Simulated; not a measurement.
CH5BS2: several calculations on one system

### Relaxation

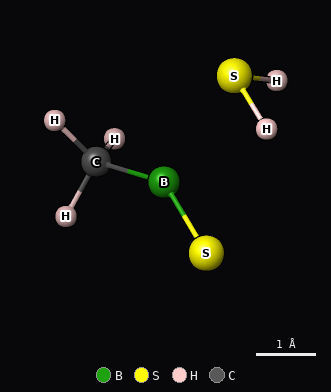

Starting structure of CH5BS2 (started from a transition state, displaced along its imaginary mode). A ball-and-stick model, seen at a tilt.

Computed with an electronic-structure code, RKS PBE0-D4/def2-TZVP.

The input:
```yaml
crystal:
  periodic: [false, false, false]
  atoms:
    - {symbol: B, position_ang: [-0.483192, -0.391364, -0.109720]}
    - {symbol: S, position_ang: [0.683424, 0.762071, -1.642063]}
    - {symbol: S, position_ang: [-1.891204, -0.824782, -0.867869]}
    - {symbol: H, position_ang: [-0.377765, 0.496625, -2.150892]}
    - {symbol: C, position_ang: [0.316186, -0.470525, 1.227029]}
    - {symbol: H, position_ang: [0.289841, 1.966108, -1.182482]}
    - {symbol: H, position_ang: [1.263174, -1.007514, 1.134545]}
    - {symbol: H, position_ang: [-0.330065, -1.030292, 1.907723]}
    - {symbol: H, position_ang: [0.529701, 0.499674, 1.683730]}
basis:
  gaussian: {orbitals: def2-TZVP}
hamiltonian: {xc: pbe0, dispersion: d4}
relax: {f_tol: 0.005, max_steps: 200}
```

Command:
```bash
dft run in.yaml --threads 4 --pin off --events-out ev --progress --plain --max-ram 9574MiB
```

Predict the outcome.

Answer. The atom that moves furthest after the best rigid fit is H8 (0.97 Å). By element the largest moves are H 0.97 Å, B 0.82 Å, S 0.73 Å, C 0.23 Å. Among the contacts that change: B1–S2 2.245 → 3.765 Å, S2–S3 3.122 → 4.162 Å, S2–H4 1.206 → 1.344 Å, B1–S3 1.657 → 1.612 Å. Among the angles between lasting bonds that change: S3–B1–C5 144.5° → 179.6°, B1–C5–H8 104.9° → 110.9°, B1–C5–H7 113.4° → 109.6°. The energy falls by 81.2 kJ/mol in 45 accepted moves (50 points after the start). The largest force component goes from 4.9 to 0.0035 eV/Å. The line search rejected the trial steps at points 24, 26, 27, 31, 34 of the run, counted from 0. The forces were under the threshold at step 13 (counted from 0), but the run went on from there.

The structure at the end:

```xyz
9

B    -1.0384   -0.6133    0.4527
S     1.1575    0.9736   -2.1620
S    -2.3113   -0.6513   -0.5355
H    -0.0494    0.3839   -2.1050
C     0.1693   -0.5749    1.3767
H     0.6433    2.1711   -1.8431
H     1.0235   -0.1439    0.8462
H     0.4393   -1.5808    1.7092
H    -0.0336    0.0355    2.2607
```

The end point in the same view:

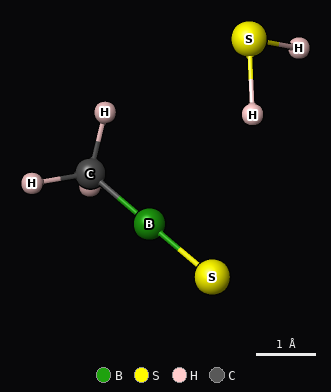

### Relaxation

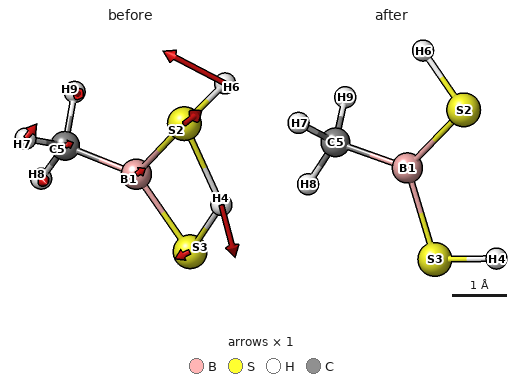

The structure of CH5BS2 (started from a transition state, displaced along its imaginary mode) before (left) and after (right) a relaxation, at one scale. The red arrows give the displacements, at their true length.

Style: ball-and-stick. Shown at a tilt.

Computed with RKS PBE0-D4/def2-TZVP. (force threshold 0.005 eV/Å; at most 200 steps)

**Describe what moved and what it gained.**

The largest move after the best rigid fit is that of H6, 1.39 Å. By element the largest moves are H 1.39 Å, S 0.53 Å, B 0.23 Å, C 0.19 Å. Near-neighbour distances that change, for instance: S2–H4 1.761 → 2.890 Å, S3–H4 1.454 → 1.344 Å, B1–S2 1.882 → 1.802 Å, B1–S3 1.772 → 1.798 Å. Among the angles between lasting bonds that change: B1–S3–H4 69.8° → 99.2°, S3–B1–C5 135.0° → 118.4°, S2–B1–S3 103.2° → 118.7°. Among other motions, groups turn about B1–S2 by about 90°. Over 23 accepted moves (25 points after the start) the energy falls by 139.2 kJ/mol. Largest force component: 1.8 eV/Å at the start, 0.0022 eV/Å at the end. The line search rejected the trial steps at points 10, 12 of the run, counted from 0. The forces were under the threshold at step 17 (counted from 0), but the run went on from there.

### Reaction

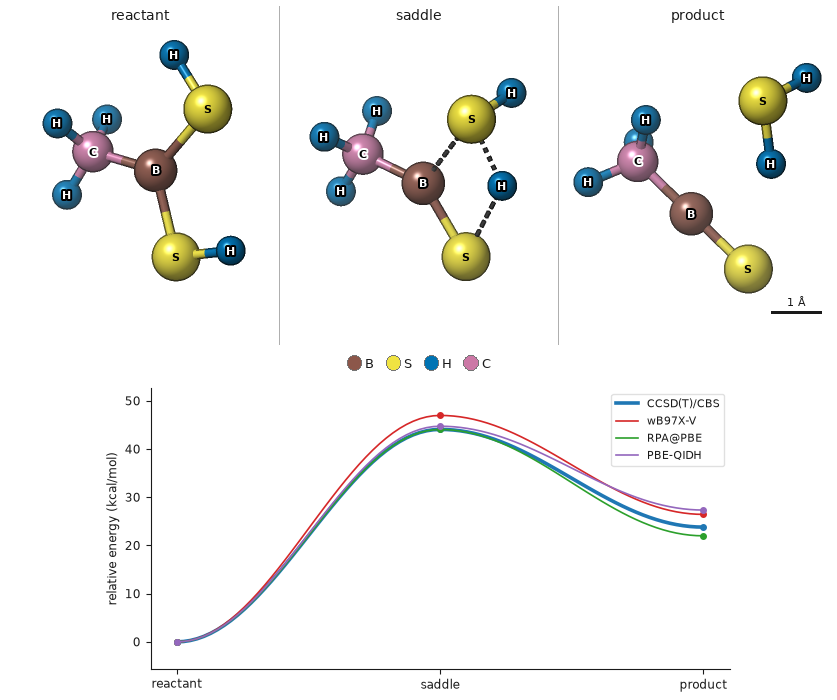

A reaction step of CH₅BS₂, with its energy diagram. A ball-and-stick model, seen at a tilt. Dashed sticks mark bonds that form or break.

Stationary points at PBE0-D4/def2-TZVP, single-point energies with CCSD(T)/CBS, wB97X-V, RPA@PBE, PBE-QIDH (def2-TZVPP where no basis is named). The energies are electronic, without zero-point or thermal terms, and both ends are the minima reached downhill from the saddle, with any fragments still in contact. CCSD(T)/CBS stands for a frozen-core estimate: MP2 correlation extrapolated from def2-TZVPP and def2-QZVPP, CCSD(T) minus MP2 from the smaller set.

What happens, and what does it cost?

Answer. Counted by bonded pieces, the reactant holds CH₅BS₂ and the product holds CH₃BS + H₂S. From the reactant over the saddle to the product, a bond forms: H–S (2.89 → 1.48 → 1.34 Å). Bonds break: B–S (1.80 → 2.06 → 3.77 Å), H–S (1.34 → 1.92 → 2.94 Å). The saddle has one imaginary mode, 835i cm⁻¹. With CCSD(T)/CBS the barrier is 44.1 kcal/mol from the reactant and 20.3 kcal/mol from the product, and the product lies 23.8 kcal/mol above the reactant.

```tsv
level	barrier from the reactant (kcal/mol)	barrier from the product (kcal/mol)	the product less the reactant (kcal/mol)
CCSD(T)/CBS	44.1	20.3	23.8
wB97X-V	47.0	20.5	26.4
RPA@PBE	44.1	22.1	22.0
PBE-QIDH	44.7	17.4	27.3
```

Against CCSD(T)/CBS, RPA@PBE comes closest on the barrier from the reactant (0.0 kcal/mol) and wB97X-V misses most (+2.9 kcal/mol).

### Path

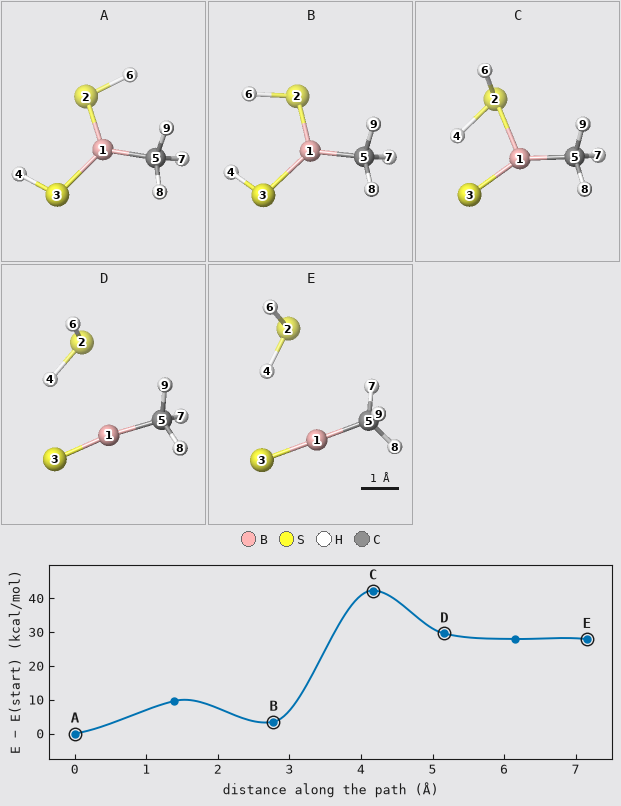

A nudged-elastic-band calculation for CH5BS2. Images are numbered from 0 (start) to 6 (end). Frames A to E are images 0, 2, 3, 4, 6. Style: ball-and-stick. Shown from a free direction.

Computed with RKS PBE0-D4/def2-SVP. Run with 5 movable images; climbing image.

### What happens along the path, and what is the barrier?

Forward barrier 42.3 kcal/mol, backward barrier 14.4 kcal/mol, with image 3 at the top; the reaction energy is +27.9 kcal/mol. The profile has 2 maxima (images 1, 3) with a dip at image 2 (+3.5 kcal/mol), so the process runs in steps. The path has more than one stage, and so few images may leave a stage unresolved. Breaking: B1–S2 (1.80 → 2.10 at the top → 3.77 Å), S3–H4 (1.34 → 1.93 at the top → 2.94 Å). Forming: S2–H4 (2.89 → 1.48 at the top → 1.34 Å). The band converged in 18 iterations. The largest component of the band force went from 3.1 to 0.043 eV/Å. The climbing image converged on the top of the path. The largest force component is 0.27 eV/Å at the start and 0.27 eV/Å at the end; unless such forces sit on atoms held in place, that end is no minimum, and the barrier measured from it can be far off.

Time and hardware: 15 of the runs behind this (inputs of 9 atoms) took 2.5 s to 1.7 min of wall time each (median 4.4 s), on 4 threads of Arm Neoverse V2. Of these: wB97X-V/def2-TZVPP (3 runs), 4.1 to 4.5 s each; PBE0-D4/def2-TZVP vibrational analysis (3 runs), 61 to 65 s each; PBE0-D4/def2-TZVP (2 runs), 46 to 84 s each. This isn't a like-for-like benchmark. The hosts were shared, and the program was a development build.
